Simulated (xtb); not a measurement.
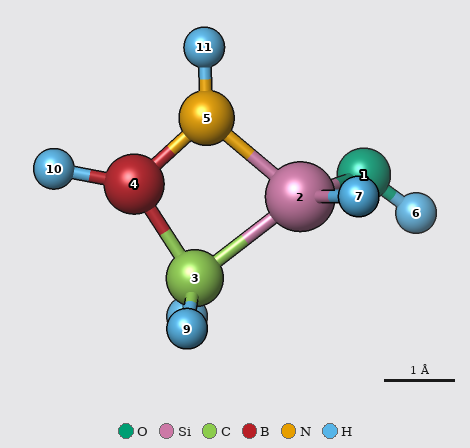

*The input geometry (ball-and-stick view, seen at a tilt; atoms are numbered from 1 in the order of the input).*

## Run report: CH$_{6}$BNOSi, single-point calculation

The run: single-point calculation of CH$_{6}$BNOSi, SMILES O[SiH]1CBN1. Method and program: PTB, in an applied electric field (xtb 6.7.1 later snapshot).

The geometry comes from this level: GFN2-xTB.

Input file (struc.xyz):
```
11

O     -2.106890     0.468680     0.320890
Si    -0.493370     0.610380     0.485560
C      0.678970     0.325870    -0.991950
B      1.047530    -1.049020    -0.253090
N      0.184140    -0.962320     0.851110
H     -2.645350     1.212040     0.066990
H     -0.176720     1.645170     1.469020
H      0.195690     0.222230    -1.960450
H      1.485840     1.042020    -1.119360
H      1.795710    -1.915220    -0.485730
H      0.034450    -1.599830     1.617000
```

File xcontrol:
```
$chrg 0
$spin 0
$end
```

Machine: 1 thread of Arm Neoverse V1, 24 GiB of memory available, shared host.

Launched with:
```bash
xtb struc.xyz --ptb --input xcontrol --scc --efield 0.05,0.0,0.0 | tee struc.out
```

The program's output:
```
* xtb version 6.7.1
   ID    Z sym.   atoms
    1    8 O      1
    2   14 Si     2
    3    6 C      3
    4    5 B      4
    5    7 N      5
    6    1 H      6-11

           -------------------------------------------------
          |                Calculation Setup                |
           -------------------------------------------------

          program call               : xtb struc.xyz --ptb --input xcontrol --scc --efield 0.05,0.0,0.0
          coordinate file            : struc.xyz
          omp threads                :                     1

   --------------------------------------
   --- external electric field / a.u. ---
   x =   0.0500 y =   0.0000 z =   0.0000
   --------------------------------------

           -------------------------------------------------
          |                      P T B                      |
           -------------------------------------------------

                              @@@ @

          ...................................................
          :                      SETUP                      :
          :.................................................:
          :  # atomic orbitals                  95          :
          :  # shells                           43          :
          :  # electrons                        28          :
          :  # open shells                       0          :
          :  max. iterations                     2          :
          :  Hamiltonian                       PTB          :
          :  PC potential                    false          :
          :  electronic temp.          300.0000000     K    :
          :  -> integral cutoff          0.2500000E+02      :
          :  verbosity level                     2          :
          ...................................................

          --- Calculation progress: ---
              1st iteration...
              2nd iteration...
          --- Two-step SCF done. ---

           -------------------------------------------------
          |                Property Printout                |
           -------------------------------------------------

    * Orbital Energies and Occupations

         #    Occupation            Energy/Eh            Energy/eV
      -------------------------------------------------------------
         1        2.0000           -1.2955959             -35.2550
         2        2.0000           -1.0198536             -27.7516
         3        2.0000           -0.8157564             -22.1979
         4        2.0000           -0.7601701             -20.6853
         5        2.0000           -0.7121821             -19.3795
         6        2.0000           -0.6488433             -17.6559
         7        2.0000           -0.6161738             -16.7669
         8        2.0000           -0.5922196             -16.1151
         9        2.0000           -0.4951604             -13.4740
        10        2.0000           -0.4284726             -11.6593
        11        2.0000           -0.4103201             -11.1654
        12        2.0000           -0.3861719             -10.5083
        13        2.0000           -0.3583118              -9.7502
        14        2.0000           -0.3157065              -8.5908 (HOMO)
        15                          0.0069291               0.1886 (LUMO)
        16                          0.1092669               2.9733
        17                          0.1547978               4.2123
        18                          0.2006959               5.4612
        19                          0.2290766               6.2335
        20                          0.2453685               6.6768
        21                          0.2654407               7.2230
        22                          0.3210840               8.7371
        23                          0.3392876               9.2325
        24                          0.3490333               9.4977
        25                          0.3686873              10.0325
       ...                                ...                  ...
        95                        374.3513354           10186.6183
      -------------------------------------------------------------
                  HL-Gap            0.3226355 Eh            8.7794 eV
             Fermi-level            0.0000000 Eh            0.0000 eV

    * Atomic partial charges (q)     Shell populations (p)
    ------------------------------------------------------------------------------------
      #  sym   q                     1          2          3          4          5
    ------------------------------------------------------------------------------------
      1  O    -0.36732               1.09051    0.37667    3.52657    1.33168    0.04189
      2  Si    0.73731               0.58479    0.15227    1.51591    0.32702    0.68270
      3  C    -0.26519               0.57515    0.29322    2.19345    1.04044    0.16293
      4  B     0.11255               0.52151    0.19089    1.46628    0.33585    0.37293
      5  N    -0.21826               0.78916    0.31608    2.84526    1.16946    0.09828
      6  H    -0.01861               0.57757    0.09453    0.34651
      7  H    -0.06383               0.76302    0.23288    0.06793
      8  H    -0.00250               0.68158    0.14333    0.17759
      9  H     0.07405               0.63723    0.12885    0.15986
     10  H     0.01131               0.71295    0.18319    0.09255
     11  H     0.00049               0.61900    0.11330    0.26722
    ------------------------------------------------------------------------------------
      total:   0.00000

Wiberg/Mayer (AO) data.
largest (>0.10) Wiberg bond orders for each atom

 ---------------------------------------------------------------------------
     #   Z sym  total        # sym  WBO       # sym  WBO       # sym  WBO
 ---------------------------------------------------------------------------
     1   8      2.046 --     6      1.120     2      0.884
     2  14      3.760 --     5      0.944     3      0.942     7      0.886
                             1      0.884     4      0.127
     3   6      3.937 --     8      1.025     9      0.980     2      0.942
                             4      0.942
     4   5      3.286 --     5      1.232    10      0.959     3      0.942
                             2      0.127
     5   7      3.285 --     4      1.232    11      1.098     2      0.944
     6   1      1.185 --     1      1.120
     7   1      1.021 --     2      0.886
     8   1      1.087 --     3      1.025
     9   1      1.031 --     3      0.980
    10   1      1.025 --     4      0.959
    11   1      1.164 --     5      1.098
 ---------------------------------------------------------------------------

Topologies differ in total number of bonds
Writing topology from bond orders to xtbtopo.mol

 --------------------------------------
    Molecular dipole moment (a.u.)
    X        Y        Z
 --------------------------------------
    2.0582   0.2811  -0.1420
 --------------------------------------
    Total dipole moment (a.u. / Debye):
    2.0821   5.2922

 --------------------------------------
    Molecular quadrupole tensor: (a.u.)
         X         Y         Z
    X   -1.6933
    Y   -6.0786    2.5702
    Z    2.4290   -1.4166   -0.8769

------------------------------------------------------------------------
------------------------------------------------------------------------
 total:
 *  cpu-time:     0 d,  0 h,  0 min,  0.017 sec
 * ratio c/w:     1.000 speedup
 SCF:
 *  cpu-time:     0 d,  0 h,  0 min,  0.015 sec
 * ratio c/w:     1.000 speedup
```

Standard error:
```
normal termination of xtb
```

Results in brief:

```tsv
quantity	value
outcome	converged
electrons treated	28
HOMO	−8.59 eV
LUMO	0.19 eV
dipole moment	5.29 D
peak memory	0.073 GiB
```
